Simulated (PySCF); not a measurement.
## Electronic structure of C4H6O4RuSi2 in real space

```xyz
17

Ru   -0.0025   -0.0036    0.0033
Si   -0.0125   -0.0109    2.4907
H    -1.3850   -0.2179    3.0562
H     0.4948    1.2775    3.0646
H     0.8501   -1.0986    3.0566
Si    0.0104    0.0167   -2.4838
H    -0.3171   -1.3238   -3.0687
H     1.3426    0.4149   -3.0436
H    -0.9914    0.9812   -3.0443
C     1.9317   -0.0208    0.0175
O     3.0699   -0.0307    0.0209
C    -1.9368    0.0116   -0.0227
O    -3.0750    0.0191   -0.0347
C     0.0145    1.9306    0.0100
O     0.0249    3.0686    0.0184
C    -0.0194   -1.9381    0.0090
O    -0.0277   -3.0763    0.0109
```

Geometry: PBE0-D3(BJ)/def2-SVP; core potentials replace the inner electrons of Ru.

Theory: CAM-B3LYP/def2-SVPD, SCF density, gas phase, scalar-relativistic core potentials on the heavy atoms in PySCF 2.14.0.

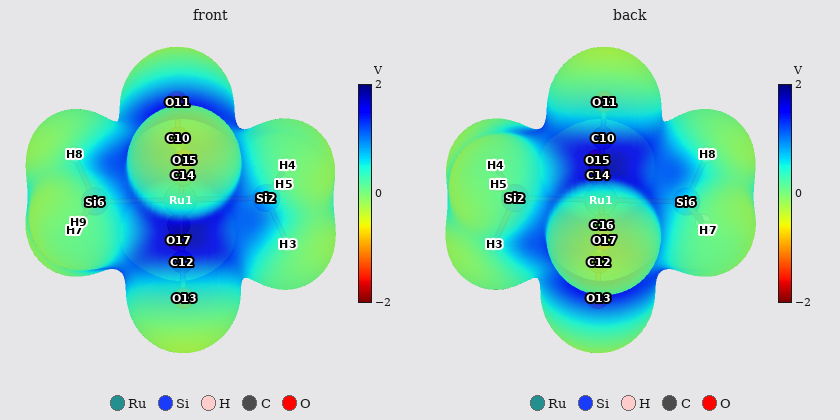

Figure 1. The electrostatic potential painted on the density surface at 0.002 e/bohr³, seen from the front and from behind; the colour scale runs from red (negative) to blue (positive).

> Which sites attract a positive test charge, and which a negative one?

A positive charge is drawn to the negative regions and a negative charge to the positive ones. The most negative region (about −0.2 V) lies over O11, O13, O15 and O17, the most positive (about +1.8 V) over C10, C12, C14 and C16.

> How polar is the molecule by this calculation?

Its dipole moment is zero.

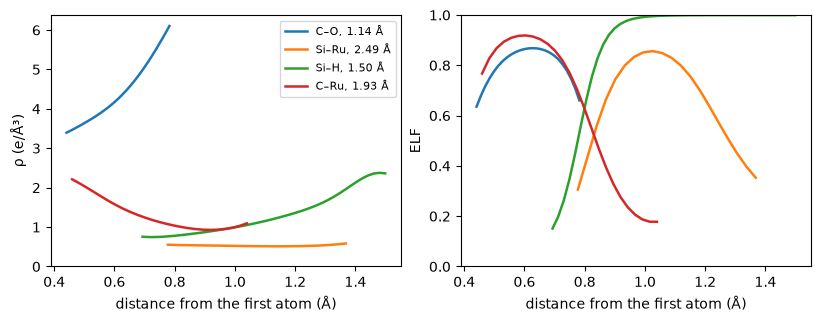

Figure 2. Electron density and electron localisation function along straight lines between neighbouring atoms. The curves leave out the atomic cores.

> What can be read from the curves?

C–O (1.14 Å): ρ at the midpoint is about 4 e/Å³; the ELF peaks at about 0.85 between the atoms (a short, multiple covalent bond).
Si–Ru (2.49 Å): the density is about 0.52 e/Å³ at the midpoint; the ELF peaks at about 0.85 between the atoms.
Si–H (1.50 Å): ρ is about 0.75 e/Å³ halfway; the ELF climbs to about 1 towards the hydrogen, as it does in any bond to H.
C–Ru (1.93 Å): the density is about 0.95 e/Å³ at the midpoint; the ELF peaks at about 0.90 in the valence shell of C, 0.6 Å from its nucleus, and is about 0.20 at the midpoint.

Cost: the TDDFT CAM-B3LYP/def2-SVPD run behind this (17 atoms in its input) took 3.1 min (wall time) on one thread of AMD EPYC 7R43, with a peak memory of 1.9 GiB. The host was shared with other jobs, which can slow a run.
